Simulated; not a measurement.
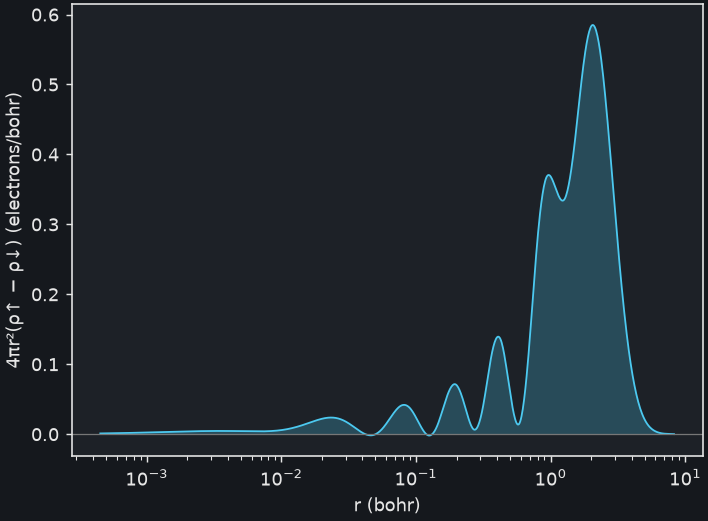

Rg with charge +0.3 in the configuration [Xe] 4f14 5d10 5f14 6s2 6p5.7 6d10 7s1 (6p: 3 up, 2.7 down, 7s: 1 up, 0 down). Method: scalar-relativistic Kohn-Sham, BLYP, spin-polarised, spherical densities, finite nucleus; computed with the in-house radial solver.

The plot shows the radial spin density.

What does the plot show?

Answer. The curve integrates to 1.3 unpaired electrons, held by 6p (+0.3) and 7s (+1). Its largest value, 0.585 electrons/bohr, lies near r = 2.1 bohr. Regions of the opposite sign are negligible.

The run behind this took 0.35 s on one thread (processor not recorded).
